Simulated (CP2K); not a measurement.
# 2-acetylpyrrole: bond lengths and angles

2-acetylpyrrole (C₆H₇NO), its geometry optimised with PBE in CP2K. Hydrogen atoms carry no label.

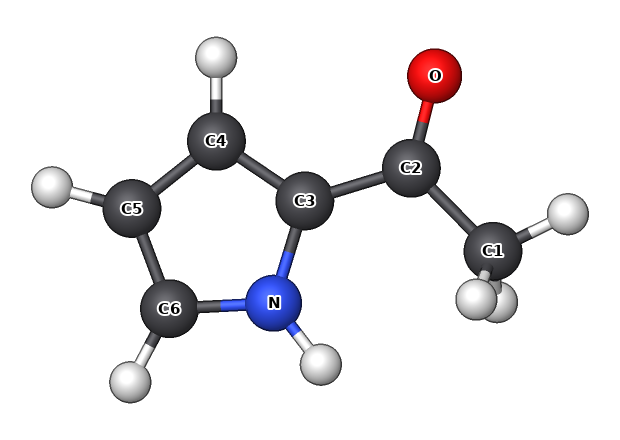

All atoms other than hydrogen lie in one plane, to within 0.01 Å. Among the bonds without hydrogen the shortest is a C–O bond with 1.237 Å, the longest a C–C bond with 1.524 Å.

| bond | length (Å) |
| --- | --- |
| C1–C2 | 1.524 |
| C2–O | 1.237 |
| C2–C3 | 1.462 |
| C3–C4 | 1.397 |
| C3–N | 1.391 |
| C4–C5 | 1.411 |
| C5–C6 | 1.392 |
| C6–N | 1.368 |

| angle | degrees |
| --- | --- |
| C1–C2–O | 120.9 |
| C1–C2–C3 | 118.0 |
| O–C2–C3 | 121.1 |
| C2–C3–C4 | 129.4 |
| C2–C3–N | 124.0 |
| C4–C3–N | 106.6 |
| C3–C4–C5 | 108.0 |
| C4–C5–C6 | 107.4 |
| C5–C6–N | 107.9 |
| C3–N–C6 | 110.1 |

The run (CP2K, relaxation, PBE, C6H7NO, 15 atoms, basis TZV2P-MOLOPT) took 5.1 min on 2 threads of Arm Neoverse V1, shared host.
